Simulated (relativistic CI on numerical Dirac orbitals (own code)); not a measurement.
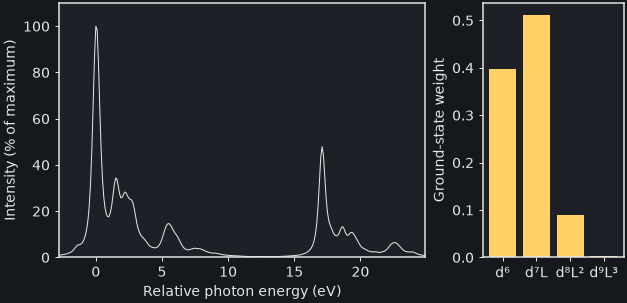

L₂,₃ X-ray absorption of nominal Ni⁴⁺ (d⁶) with Δ = 0.4, U_dd = 5.3, U_pd = 8.2, 10Dq = 1.7 (ligand 0.5), V(eg) = 1.75, V(t2g) = −0.92 eV, final-state hopping scaled by 0.8. Charge-transfer multiplet model of a cubic metal–ligand cluster, up to 3 ligand holes (L), atomic integrals computed for Dirac–Coulomb–Breit ions and scaled by 0.7, 300 K, Voigt broadening (Lorentzian 0.4 eV, Gaussian 0.3 eV). Energies are counted from the highest peak in the lower part of the range.

What does the figure show?

The main maxima lie at 0.0 eV (100), 1.5 eV (34), 2.2 eV (28), 5.5 eV (15), 17.1 eV (48), 18.6 eV (13) and 19.3 eV (11), heights in % of the largest. The features below about 13 eV belong to the L₃ edge, those above mostly to the L₂ edge. The ground state is 40 % d⁶, 51 % d⁷L and 9 % d⁸L², with 6.70 d electrons and S = 0.07.
